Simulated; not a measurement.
# Molecular dynamics of C$_{2}$H$_{7}$NSi$_{2}$ (part 3 of 3)

C$_{2}$H$_{7}$NSi$_{2}$, SMILES NC1=C[SiH]1[SiH3]; RHF/STO-3G. It belongs to a series of runs on one base structure; here: dynamics from the start.

Geometry of the input (Å):
```
N  -1.7526  1.3387  1.0798
C  -0.9263  0.2162  0.7842
C  -1.0508  -1.0566  0.5062
Si 0.6349  -0.5247  0.3439
Si 1.6682  -0.1736  -1.6185
H  -2.6357  1.0420  1.5200
H  -1.2841  1.9847  1.7300
H  -1.8325  -1.7928  0.4479
H  1.5328  -0.8009  1.4183
H  2.5678  0.9258  -1.5254
H  2.4235  -1.3187  -1.9993
H  0.7320  0.1045  -2.6531
```

### Log, continued
```
md step   238: t =   238.00 fs  T =   387.3 K  F+E_penalty+E_count = -19149.42904695 eV  E_kin = 0.500584 eV  conserved = -19149.04122512 eV  (20 SCF iters)
md step   239: t =   239.00 fs  T =   354.5 K  F+E_penalty+E_count = -19149.37982485 eV  E_kin = 0.458251 eV  conserved = -19149.03550137 eV  (21 SCF iters)
md step   240: t =   240.00 fs  T =   374.0 K  F+E_penalty+E_count = -19149.41099119 eV  E_kin = 0.483417 eV  conserved = -19149.04264750 eV  (20 SCF iters)
md step   241: t =   241.00 fs  T =   386.5 K  F+E_penalty+E_count = -19149.42962713 eV  E_kin = 0.499572 eV  conserved = -19149.04632679 eV  (21 SCF iters)
md step   242: t =   242.00 fs  T =   350.8 K  F+E_penalty+E_count = -19149.37756671 eV  E_kin = 0.453408 eV  conserved = -19149.04159229 eV  (20 SCF iters)
md step   243: t =   243.00 fs  T =   307.8 K  F+E_penalty+E_count = -19149.31698034 eV  E_kin = 0.397871 eV  conserved = -19149.03758183 eV  (20 SCF iters)
md step   244: t =   244.00 fs  T =   299.5 K  F+E_penalty+E_count = -19149.30698161 eV  E_kin = 0.387185 eV  conserved = -19149.03923044 eV  (21 SCF iters)
md step   245: t =   245.00 fs  T =   309.0 K  F+E_penalty+E_count = -19149.32325349 eV  E_kin = 0.399440 eV  conserved = -19149.04421168 eV  (21 SCF iters)
md step   246: t =   246.00 fs  T =   287.9 K  F+E_penalty+E_count = -19149.29534944 eV  E_kin = 0.372145 eV  conserved = -19149.04455050 eV  (21 SCF iters)
md step   247: t =   247.00 fs  T =   241.4 K  F+E_penalty+E_count = -19149.22673198 eV  E_kin = 0.312031 eV  conserved = -19149.03689014 eV  (21 SCF iters)
md step   248: t =   248.00 fs  T =   240.1 K  F+E_penalty+E_count = -19149.22375766 eV  E_kin = 0.310377 eV  conserved = -19149.03633944 eV  (21 SCF iters)
md step   249: t =   249.00 fs  T =   286.5 K  F+E_penalty+E_count = -19149.29174037 eV  E_kin = 0.370327 eV  conserved = -19149.04521595 eV  (21 SCF iters)
md step   250: t =   250.00 fs  T =   301.3 K  F+E_penalty+E_count = -19149.31035095 eV  E_kin = 0.389492 eV  conserved = -19149.04560509 eV  (21 SCF iters)
md step   251: t =   251.00 fs  T =   273.3 K  F+E_penalty+E_count = -19149.26667758 eV  E_kin = 0.353239 eV  conserved = -19149.03910888 eV  (21 SCF iters)
md step   252: t =   252.00 fs  T =   264.8 K  F+E_penalty+E_count = -19149.25199073 eV  E_kin = 0.342288 eV  conserved = -19149.03624084 eV  (21 SCF iters)
md step   253: t =   253.00 fs  T =   306.7 K  F+E_penalty+E_count = -19149.30929788 eV  E_kin = 0.396444 eV  conserved = -19149.04031591 eV  (21 SCF iters)
md step   254: t =   254.00 fs  T =   355.7 K  F+E_penalty+E_count = -19149.37764779 eV  E_kin = 0.459720 eV  conserved = -19149.04646253 eV  (21 SCF iters)
md step   255: t =   255.00 fs  T =   351.6 K  F+E_penalty+E_count = -19149.36994095 eV  E_kin = 0.454451 eV  conserved = -19149.04517092 eV  (21 SCF iters)
md step   256: t =   256.00 fs  T =   313.7 K  F+E_penalty+E_count = -19149.31123707 eV  E_kin = 0.405489 eV  conserved = -19149.03650808 eV  (21 SCF iters)
md step   257: t =   257.00 fs  T =   318.6 K  F+E_penalty+E_count = -19149.31820732 eV  E_kin = 0.411859 eV  conserved = -19149.03813513 eV  (21 SCF iters)
md step   258: t =   258.00 fs  T =   354.0 K  F+E_penalty+E_count = -19149.37037657 eV  E_kin = 0.457521 eV  conserved = -19149.04573646 eV  (20 SCF iters)
md step   259: t =   259.00 fs  T =   350.7 K  F+E_penalty+E_count = -19149.36320363 eV  E_kin = 0.453362 eV  conserved = -19149.04386936 eV  (21 SCF iters)
md step   260: t =   260.00 fs  T =   317.9 K  F+E_penalty+E_count = -19149.31443687 eV  E_kin = 0.410973 eV  conserved = -19149.03858080 eV  (21 SCF iters)
md step   261: t =   261.00 fs  T =   308.1 K  F+E_penalty+E_count = -19149.29986584 eV  E_kin = 0.398298 eV  conserved = -19149.03770519 eV  (21 SCF iters)
md step   262: t =   262.00 fs  T =   333.1 K  F+E_penalty+E_count = -19149.33457132 eV  E_kin = 0.430532 eV  conserved = -19149.04122353 eV  (21 SCF iters)
md step   263: t =   263.00 fs  T =   357.2 K  F+E_penalty+E_count = -19149.36770283 eV  E_kin = 0.461684 eV  conserved = -19149.04433051 eV  (21 SCF iters)
md step   264: t =   264.00 fs  T =   353.5 K  F+E_penalty+E_count = -19149.35867665 eV  E_kin = 0.456913 eV  conserved = -19149.04123675 eV  (21 SCF iters)
md step   265: t =   265.00 fs  T =   356.2 K  F+E_penalty+E_count = -19149.35626595 eV  E_kin = 0.460413 eV  conserved = -19149.03648563 eV  (20 SCF iters)
these checks for a lower state are left out or cut short: stability, starts, cluster_reference, orbital_swaps, neighbouring_geometries, increment
551 factors; integrals over basis functions are off by at most 2.1e-5 eV
mean field -19149.41959041 eV, -703.7281900049 hartree, gradient 2.3e-6 eV, S^2 0.000000; 0 other end points of the search recorded, 0 dependent functions left out
the calculation of the forces begins
reference -19149.41959041 eV, -703.7281900049 hartree; 27, 27 occupied and 13, 13 virtual orbitals, 551 factors
md step   266: t =   266.00 fs  T =   401.6 K  F+E_penalty+E_count = -19149.41959041 eV  E_kin = 0.519119 eV  conserved = -19149.04234281 eV  (20 SCF iters)
```

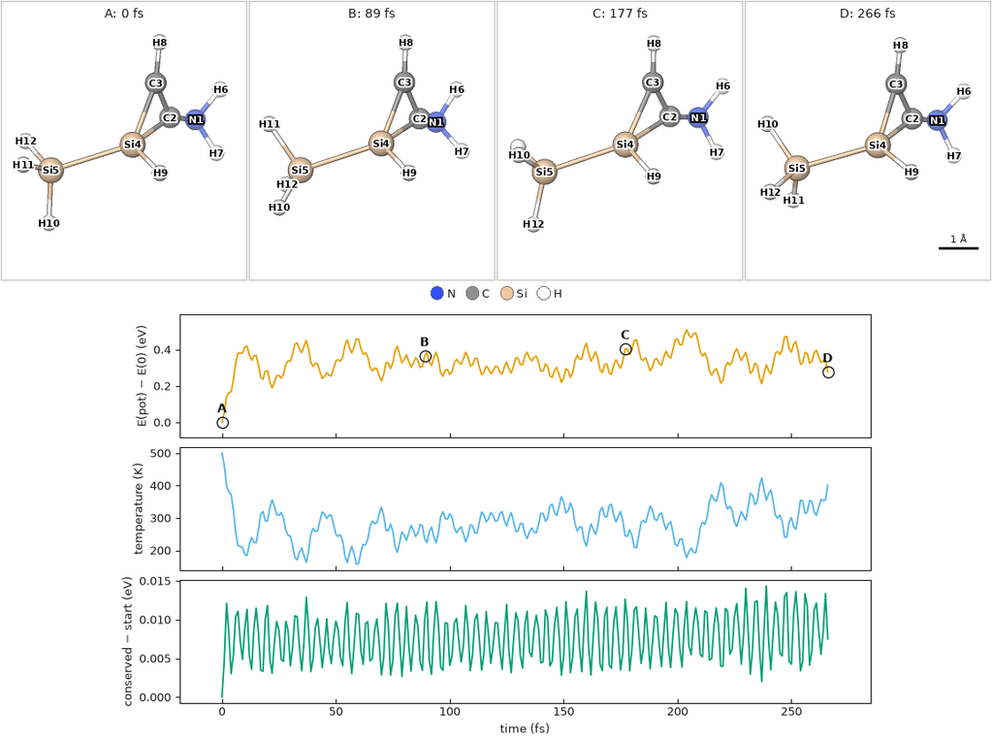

Frames of the molecular dynamics (ball-and-stick, seen at a tilt) above the curves, on which the letters mark them. The trajectory kept here has 267 frames over 266 fs. The temperature starts at 500 K, ranges from 157 to 500 K and averages 300 K over the second half. The potential energy ends 0.277 eV above its first value. The conserved quantity stays within 0.014 eV. After an unweighted best fit of the last frame on the first, the root-mean-square displacement is 1.29 Å, and H11 has moved furthest (2.63 Å).

```
Total energy: -19149.41959041 eV, -703.7281900049 hartree
Atom 0 at    -1.909760     1.196964     0.854650 Å, force     0.297911     0.379300    -0.305604 eV/Å
Atom 1 at    -0.917764     0.200815     0.711423 Å, force     0.503087    -1.557154    -0.400655 eV/Å
Atom 2 at    -0.847962    -1.115751     0.595336 Å, force     0.347821     2.476165     0.647567 eV/Å
Atom 3 at     0.751903    -0.420608     0.450655 Å, force    -0.689635     0.904213    -0.203132 eV/Å
Atom 4 at     1.559914    -0.180824    -1.605649 Å, force     0.474349    -0.430174    -0.895194 eV/Å
Atom 5 at    -2.703877     0.867283     1.407296 Å, force    -0.266976     0.101847     0.222582 eV/Å
Atom 6 at    -1.557238     2.095927     1.225161 Å, force    -0.144367    -0.519098     0.031121 eV/Å
Atom 7 at    -1.464473    -1.938528     0.690648 Å, force    -1.393066    -1.720118     0.067043 eV/Å
Atom 8 at     1.520898    -0.290894     1.618874 Å, force     0.860046    -0.163471     0.269237 eV/Å
Atom 9 at     0.804202    -0.979075    -2.512547 Å, force    -0.144635    -0.023880     0.195406 eV/Å
Atom 10 at     1.416955     1.146602    -2.069317 Å, force     0.116035     0.377648     0.050643 eV/Å
Atom 11 at     2.907609    -0.595865    -1.819481 Å, force     0.039431     0.174722     0.320987 eV/Å
Dipole moment:     0.197972     0.102261     0.306557 e Å
Checks for a lower state left out: stability, starts, cluster_reference, orbital_swaps, neighbouring_geometries, increment
```

### Trajectory as extended XYZ (Å, eV, eV/Å), 9 of the 267 frames kept, from step=0 to step=266
```
12
Properties=species:S:1:pos:R:3:forces:R:3 step=0 time_fs=0.0 energy=-19149.69615 temperature=500.0
N    -1.7526    1.3387    1.0798    0.0037  -0.0037  -0.0022
C    -0.9263    0.2162    0.7842   -0.0019  -0.0006   0.0021
C    -1.0508   -1.0566    0.5062    0.0081  -0.0047  -0.0033
Si    0.6349   -0.5247    0.3439   -0.0032   0.0012   0.0016
Si    1.6682   -0.1736   -1.6185   -0.0057  -0.0009  -0.0006
H    -2.6357    1.0420    1.5200    0.0020   0.0035   0.0009
H    -1.2841    1.9847    1.7300   -0.0034  -0.0010   0.0000
H    -1.8325   -1.7928    0.4479   -0.0027   0.0043   0.0015
H     1.5328   -0.8009    1.4183   -0.0005  -0.0002   0.0005
H     2.5678    0.9258   -1.5254    0.0022   0.0022   0.0004
H     2.4235   -1.3187   -1.9993    0.0005   0.0001   0.0008
H     0.7320    0.1045   -2.6531    0.0010  -0.0002  -0.0016
12
Properties=species:S:1:pos:R:3:forces:R:3 step=33 time_fs=33.0 energy=-19149.25862 temperature=170.9
N    -1.6598    1.3077    0.9457   -1.5180   0.6354  -0.0181
C    -0.9038    0.1742    0.7253   -0.8071   0.4442   0.7059
C    -1.0642   -1.1158    0.6362   -1.3512  -1.5127  -0.1394
Si    0.6112   -0.5705    0.3652    0.9759  -0.9920  -0.8610
Si    1.6378   -0.0805   -1.5921    0.3244  -1.4137  -1.0951
H    -2.4484    1.1705    1.5856    0.0391   0.2210  -0.0079
H    -1.1502    2.1592    1.1476    0.3317   0.3704   0.3541
H    -1.9206   -1.8385    0.7696    1.8157   1.2682  -0.4986
H     1.4668   -0.8936    1.4381    0.6286   0.2266   0.2898
H     2.9145    0.5657   -1.4911   -0.4063   0.0408   0.3128
H     1.9097   -1.3282   -2.2800   -0.0272   0.5472   0.4238
H     0.8404    0.6333   -2.5442   -0.0055   0.1645   0.5339
12
Properties=species:S:1:pos:R:3:forces:R:3 step=66 time_fs=66.0 energy=-19149.41392 temperature=290.7
N    -1.7356    1.3564    0.8772    0.1138  -0.8586  -0.4470
C    -0.8788    0.2103    0.7598   -0.4168  -0.2711   0.1883
C    -1.0106   -1.0945    0.6465   -1.0014  -0.0776   0.0152
Si    0.6675   -0.6164    0.3720   -0.6977   0.0445   0.0212
Si    1.5952   -0.1008   -1.5870    0.9577   0.4324  -1.4829
H    -2.6490    1.1323    1.2955    0.1301  -0.1166   0.0607
H    -1.3253    2.1308    1.3941    0.3817   0.3157   0.3389
H    -1.8121   -1.8376    0.7004    0.6236   0.5896  -0.1785
H     1.5575   -0.8689    1.4418    0.4320   0.1495   0.1649
H     2.9705    0.2238   -1.3195   -0.3426  -0.1091  -0.0826
H     1.6223   -0.9550   -2.7777   -0.3078   0.2124   1.2813
H     0.9809    1.1229   -2.0219    0.1276  -0.3111   0.1204
12
Properties=species:S:1:pos:R:3:forces:R:3 step=100 time_fs=100.0 energy=-19149.43325 temperature=313.2
N    -1.7535    1.3588    0.9136    0.5373  -0.2919   0.5223
C    -0.9498    0.1655    0.8367    1.0667  -0.7993  -1.2238
C    -0.9801   -1.1169    0.5151    0.4943   1.3838   0.6990
Si    0.6966   -0.5347    0.4163   -1.3462   0.9009  -0.0092
Si    1.5950   -0.1349   -1.6176    0.2824  -0.3513  -0.1754
H    -2.7462    1.1976    1.1390    0.0151  -0.3755   0.0426
H    -1.3799    1.9889    1.6487   -0.1515  -0.2036  -0.3414
H    -1.6430   -1.9190    0.3347   -0.9706  -0.5077  -0.0672
H     1.5748   -0.7227    1.5172    0.1531  -0.0961   0.0308
H     3.0109   -0.3766   -1.5569   -0.3767   0.0512  -0.1173
H     1.0352   -1.0272   -2.6336    0.3498   0.8325   0.7181
H     1.4210    1.2493   -1.9755   -0.0536  -0.5431  -0.0784
12
Properties=species:S:1:pos:R:3:forces:R:3 step=133 time_fs=133.0 energy=-19149.33067 temperature=249.9
N    -1.8509    1.2647    1.0663    0.4022   0.4210   0.1971
C    -0.9361    0.2323    0.7018    0.1344  -1.5790  -0.1930
C    -0.9770   -1.0675    0.4607    1.6563   2.7618   0.5168
Si    0.6882   -0.4539    0.3722   -0.1956   0.8472   1.2502
Si    1.6503   -0.1963   -1.5991   -0.9016  -0.9939  -0.2217
H    -2.6558    0.8449    1.5480   -0.2862  -0.0189   0.0491
H    -1.3991    1.8988    1.7549   -0.2259  -0.1725  -0.3769
H    -1.6634   -1.8369    0.4863   -1.5631  -1.7204  -0.0358
H     1.5049   -0.4658    1.5597   -0.0475  -0.3333  -0.3951
H     2.8117   -1.0076   -1.6973    0.1179   0.0544  -0.1647
H     0.5741   -0.7997   -2.3595    0.9548   0.6192  -0.4607
H     1.9455    1.1390   -1.9696   -0.0457   0.1144  -0.1652
12
Properties=species:S:1:pos:R:3:forces:R:3 step=166 time_fs=166.0 energy=-19149.40891 temperature=322.0
N    -1.9369    1.2027    1.1094   -0.0031   0.5847   0.3748
C    -0.9452    0.2173    0.8632   -1.0525  -0.9280  -0.9082
C    -0.9965   -1.0666    0.5596   -0.4484   0.4284   0.2970
Si    0.6222   -0.3643    0.3262    1.3457  -1.0744  -0.1970
Si    1.7558   -0.2489   -1.6796   -1.5779   0.4252   1.4272
H    -2.6487    0.8118    1.7444   -0.1505   0.0838  -0.0663
H    -1.5254    2.0142    1.5900   -0.0534   0.1247   0.1301
H    -1.8075   -1.8056    0.5153    0.9714   0.4451   0.0513
H     1.5333   -0.6002    1.4348   -0.1918   0.1687  -0.6636
H     2.5349   -1.4183   -1.6919    0.4454  -0.3456  -0.4008
H     0.9115   -0.1353   -2.8261    0.1247  -0.2306   0.1310
H     2.5565    0.9035   -1.6203    0.5906   0.3181  -0.1754
12
Properties=species:S:1:pos:R:3:forces:R:3 step=200 time_fs=200.0 energy=-19149.23733 temperature=213.4
N    -1.9188    1.2379    1.1221   -0.8488  -0.5263   0.6845
C    -1.0189    0.2019    0.7231    0.7571  -0.7660   0.0673
C    -0.9510   -1.1052    0.7013   -1.3256  -1.3151  -0.0923
Si    0.6129   -0.3485    0.2798   -0.1468  -0.6229   0.4459
Si    1.7510   -0.2477   -1.6630   -0.3140   0.6795   0.6271
H    -2.7167    0.7192    1.5629    0.1712   0.7287  -0.2819
H    -1.4433    1.6819    1.9279   -0.1979   0.5001  -0.0368
H    -1.6348   -1.9723    0.9432    1.3361   1.6724  -0.5796
H     1.5152   -0.4098    1.4059    0.0144   0.2497  -0.5730
H     2.1692   -1.5185   -2.0744    0.1426  -0.6642  -0.2898
H     1.2698    0.4926   -2.7792   -0.4461  -0.1669   0.1295
H     2.8715    0.4586   -1.2067    0.8581   0.2310  -0.1008
12
Properties=species:S:1:pos:R:3:forces:R:3 step=233 time_fs=233.0 energy=-19149.41419 temperature=369.5
N    -1.9747    1.2209    0.9926    0.5773  -0.2267   0.3575
C    -0.9722    0.1933    0.8334    0.0562  -0.8677  -1.1281
C    -0.9113   -1.1073    0.6214   -0.7635  -0.7091   0.0633
Si    0.6829   -0.3673    0.3467   -0.6221  -0.2150   1.2749
Si    1.6966   -0.2303   -1.6405   -0.7626   0.4235  -0.3305
H    -2.7165    0.9119    1.6501    0.2331   0.0213  -0.2271
H    -1.5251    2.0485    1.4192   -0.2533  -0.0164   0.0424
H    -1.5463   -2.0212    0.6146    0.6288   1.5216   0.1050
H     1.5170   -0.5159    1.4916    0.4553   0.1816  -0.1631
H     1.4280   -1.3523   -2.4352   -0.2328  -0.7099  -0.2073
H     1.0992    0.8548   -2.3168    0.0273   0.3931  -0.2599
H     3.0881   -0.0691   -1.6936    0.6563   0.2037   0.4728
12
Properties=species:S:1:pos:R:3:forces:R:3 step=266 time_fs=266.0 energy=-19149.41959 temperature=401.6
N    -1.9098    1.1970    0.8546    0.2979   0.3793  -0.3056
C    -0.9178    0.2008    0.7114    0.5031  -1.5572  -0.4007
C    -0.8480   -1.1158    0.5953    0.3478   2.4762   0.6476
Si    0.7519   -0.4206    0.4507   -0.6896   0.9042  -0.2031
Si    1.5599   -0.1808   -1.6056    0.4743  -0.4302  -0.8952
H    -2.7039    0.8673    1.4073   -0.2670   0.1018   0.2226
H    -1.5572    2.0959    1.2252   -0.1444  -0.5191   0.0311
H    -1.4645   -1.9385    0.6906   -1.3931  -1.7201   0.0670
H     1.5209   -0.2909    1.6189    0.8600  -0.1635   0.2692
H     0.8042   -0.9791   -2.5125   -0.1446  -0.0239   0.1954
H     1.4170    1.1466   -2.0693    0.1160   0.3776   0.0506
H     2.9076   -0.5959   -1.8195    0.0394   0.1747   0.3210
```

Timing: the run behind this (12 atoms in its input) took 11 min of wall time on one thread of Intel Xeon at 2.5 GHz (Skylake/Cascade Lake), with a peak memory of 0.098 GiB. Command: `dft run input.yaml --threads 1 --pin off --max-ram 2048MiB --backend cpu --events-out ev --progress --plain --runs-dir out`. The host was shared with other jobs. The program was a development build.
